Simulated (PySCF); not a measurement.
**Two runs on C6H8O**

System: C6H8O.
Method of run 1: GIAO PBE0/def2-SVP NMR shielding, non-relativistic, gas phase (PySCF 2.14.0).

The geometry comes from this level: PBE0-D3(BJ)/def2-SVP. Text and figures count atoms from 1; the logs count them from 0 in places.

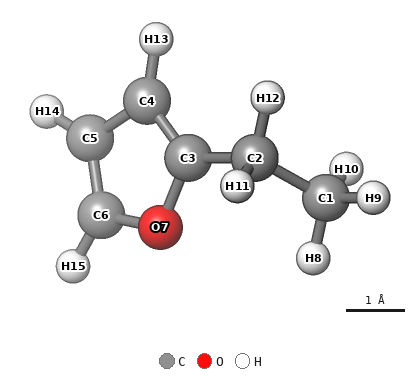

The structure as given in the input (ball-and-stick view, seen at a tilt; atoms are numbered from 1 in the order of the input).

**Input, run 1**
```
{"job": {"kind": "nmr", "xc": "PBE0", "basis": "def2-SVP", "pop": true}, "charge": 0, "multiplicity": 1}
C     -2.227256    -0.327337    -0.538464
C     -1.295562     0.103111     0.590998
C      0.145452    -0.038681     0.257932
C      1.165348    -0.777482     0.787635
C      2.326547    -0.487396     0.002249
C      1.920570     0.403265    -0.943719
O      0.606584     0.676973    -0.796128
H     -2.034550     0.261146    -1.447665
H     -3.281315    -0.184031    -0.257296
H     -2.079810    -1.388870    -0.788793
H     -1.502202     1.154300     0.859467
H     -1.486514    -0.491179     1.497328
H      1.093116    -1.448433     1.640911
H      3.329763    -0.889199     0.126727
H      2.429331     0.913427    -1.757391
```

The first line tells a small driver script what to run in PySCF; the rest is the geometry in Å.

Hardware: 1 CPU thread, shared host.

**Output (run 1)**
```
coarse grid: 12568 points
cycle   1  E = -307.9765177150  dE =  1.056e+00  |g| = 4.544e-01  |ddm| = 4.155e+00
cycle   2  E = -307.9623125992  dE =  1.421e-02  |g| = 5.484e-01  |ddm| = 8.835e-01
cycle   3  E = -308.0248653923  dE = -6.255e-02  |g| = 7.384e-02  |ddm| = 4.529e-01
cycle   4  E = -308.0257202425  dE = -8.549e-04  |g| = 3.379e-02  |ddm| = 7.765e-02
cycle   5  E = -308.0259400441  dE = -2.198e-04  |g| = 1.173e-02  |ddm| = 3.840e-02
cycle   6  E = -308.0259720209  dE = -3.198e-05  |g| = 3.752e-03  |ddm| = 1.610e-02
cycle   7  E = -308.0259756016  dE = -3.581e-06  |g| = 5.000e-04  |ddm| = 4.207e-03
final grid: 121432 points
cycle   8  E = -308.0769463032  dE = -2.061e-05  |g| = 1.050e-02  |ddm| = 3.085e-02
cycle   9  E = -308.0769175993  dE =  2.870e-05  |g| = 1.612e-02  |ddm| = 2.014e-02
cycle  10  E = -308.0769690564  dE = -5.146e-05  |g| = 2.117e-03  |ddm| = 1.296e-02
cycle  11  E = -308.0769701498  dE = -1.093e-06  |g| = 2.786e-04  |ddm| = 2.358e-03
cycle  12  E = -308.0769701669  dE = -1.706e-08  |g| = 1.109e-04  |ddm| = 3.801e-04
cycle  13  E = -308.0769701699  dE = -3.046e-09  |g| = 2.285e-05  |ddm| = 1.259e-04
cycle  14  E = -308.0769701700  dE = -1.073e-10  |g| = 1.018e-05  |ddm| = 3.395e-05
converged SCF energy = -308.0769701700

GIAO shielding tensors (ppm)
atom      isotropic    diamagn.    paramagn.     s11        s22        s33       span
  0 C      179.121     243.626     -64.505    169.991    174.457    192.915     22.924
  1 C      171.141     246.266     -75.125    160.591    169.827    183.004     22.412
  2 C       41.613     258.286    -216.674    -30.928     44.262    111.504    142.432
  3 C       89.070     254.061    -164.990     15.292     87.527    164.392    149.101
  4 C       84.755     254.077    -169.321      4.969     79.390    169.907    164.938
  5 C       57.551     252.767    -195.216    -15.923     67.473    121.102    137.025
  6 O       55.422     398.045    -342.623    -77.834    -19.762    263.862    341.696
  7 H       29.950      29.957      -0.007     24.887     29.576     35.386     10.499
  8 H       30.354      27.044       3.311     26.251     27.415     37.398     11.147
  9 H       30.538      29.595       0.944     26.730     28.861     36.025      9.295
 10 H       28.867      29.671      -0.804     24.963     27.209     34.430      9.467
 11 H       29.108      30.598      -1.490     24.038     28.920     34.367     10.329
 12 H       25.417      33.531      -8.114     22.899     25.491     27.860      4.961
 13 H       25.202      30.343      -5.141     23.302     25.750     26.554      3.251
 14 H       24.397      30.408      -6.012     21.564     25.417     26.209      4.645
```

The input of run 2 differs as follows (lines with − go, lines with + come):
```diff
-"basis": "def2-SVP"
+"basis": "IGLO-III"
```

How does run 2 compare with run 1?

The total energy of run 2 is 212.5 kcal/mol lower, which measures the change of settings and not a stability. The LUMO goes from 0.56 to 0.30 eV. The dipole moment goes from 0.46 to 0.55 D. Of all shieldings, the largest change is that of O7, by −31.8 ppm. The number of SCF iterations is the same. The basis functions go from 138 to 325.

**Output (run 2)**
```
coarse grid: 12568 points
cycle   1  E = -308.3608421991  dE =  1.106e+00  |g| = 5.099e-01  |ddm| = 2.575e+00
cycle   2  E = -308.3381110075  dE =  2.273e-02  |g| = 6.316e-01  |ddm| = 6.316e-01
cycle   3  E = -308.4165340016  dE = -7.842e-02  |g| = 9.257e-02  |ddm| = 3.463e-01
cycle   4  E = -308.4175590748  dE = -1.025e-03  |g| = 4.974e-02  |ddm| = 5.739e-02
cycle   5  E = -308.4180217639  dE = -4.627e-04  |g| = 1.463e-02  |ddm| = 2.960e-02
cycle   6  E = -308.4180688038  dE = -4.704e-05  |g| = 4.930e-03  |ddm| = 1.020e-02
cycle   7  E = -308.4180747628  dE = -5.959e-06  |g| = 4.751e-04  |ddm| = 2.879e-03
final grid: 121432 points
cycle   8  E = -308.4155171953  dE = -9.570e-05  |g| = 1.059e-02  |ddm| = 7.314e-02
cycle   9  E = -308.4154919803  dE =  2.521e-05  |g| = 1.578e-02  |ddm| = 1.174e-02
cycle  10  E = -308.4155377164  dE = -4.574e-05  |g| = 2.397e-03  |ddm| = 7.168e-03
cycle  11  E = -308.4155389381  dE = -1.222e-06  |g| = 4.336e-04  |ddm| = 1.465e-03
cycle  12  E = -308.4155389708  dE = -3.280e-08  |g| = 2.382e-04  |ddm| = 3.292e-04
cycle  13  E = -308.4155389845  dE = -1.366e-08  |g| = 3.457e-05  |ddm| = 1.406e-04
cycle  14  E = -308.4155389847  dE = -2.212e-10  |g| = 1.525e-05  |ddm| = 2.943e-05
converged SCF energy = -308.4155389847

GIAO shielding tensors (ppm)
atom      isotropic    diamagn.    paramagn.     s11        s22        s33       span
  0 C      168.392     245.493     -77.101    158.435    162.413    184.329     25.893
  1 C      157.929     250.222     -92.293    145.788    157.057    170.943     25.156
  2 C       18.451     251.429    -232.978    -62.080     21.928     95.505    157.586
  3 C       71.303     259.672    -188.369    -10.660     72.977    151.594    162.254
  4 C       66.195     257.866    -191.670    -23.218     64.946    156.857    180.075
  5 C       36.138     255.101    -218.963    -45.076     49.147    104.343    149.419
  6 O       23.631     391.651    -368.020   -115.656    -55.854    242.403    358.058
  7 H       29.825      29.868      -0.042     24.872     29.430     35.174     10.301
  8 H       30.210      26.872       3.338     26.133     27.391     37.107     10.975
  9 H       30.460      29.386       1.074     26.683     28.787     35.910      9.227
 10 H       28.620      30.762      -2.142     24.831     27.076     33.953      9.122
 11 H       28.823      30.780      -1.957     23.759     28.830     33.880     10.121
 12 H       25.251      32.441      -7.191     23.023     25.079     27.649      4.626
 13 H       24.973      29.594      -4.621     23.248     25.680     25.992      2.744
 14 H       23.945      29.944      -5.998     21.237     24.938     25.661      4.424
```

**The two runs side by side**

| quantity | run 1 | run 2 |
| --- | --- | --- |
| outcome | converged | converged |
| total energy (hartree) | −308.076970 | −308.415539 |
| HOMO (eV) | −6.27 | −6.28 |
| LUMO (eV) | 0.56 | 0.30 |
| dipole moment (D) | 0.46 | 0.55 |
| shielding of C1 (ppm) | 179.1 | 168.4 |
| shielding of C2 (ppm) | 171.1 | 157.9 |
| shielding of C3 (ppm) | 41.6 | 18.5 |
| shielding of C4 (ppm) | 89.1 | 71.3 |
| shielding of C5 (ppm) | 84.8 | 66.2 |
| shielding of C6 (ppm) | 57.6 | 36.1 |
| shielding of O7 (ppm) | 55.4 | 23.6 |
| SCF iterations | 14 | 14 |
| basis functions | 138 | 325 |
| wall time (shared host) | 13 s | 51 s |
